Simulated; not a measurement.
# Structure: Free-standing square Mn monolayer, spacing 2.845 A

Free-standing square Mn monolayer, spacing 2.845 A; a = 2.845 Å in the plane. The atoms were relaxed with PBEsol.

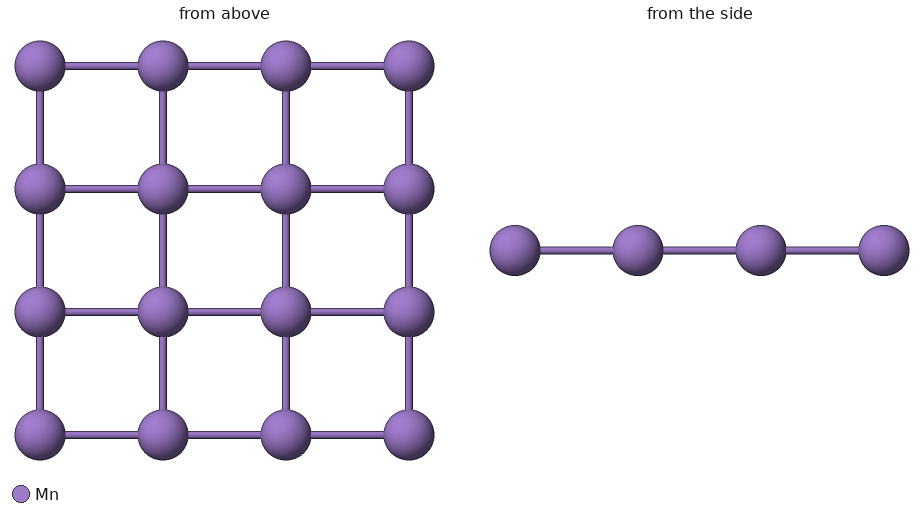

All atoms lie in one plane. Around each Mn lie four Mn, in a flat square, 2.85 Å away.

Measured cost: 2 s on 4 threads of Arm Neoverse V1, shared host (relaxation of atoms, PBEsol, spin-polarised, Mn, 1 atom, k-mesh 16×16×1, cutoff 420 eV).
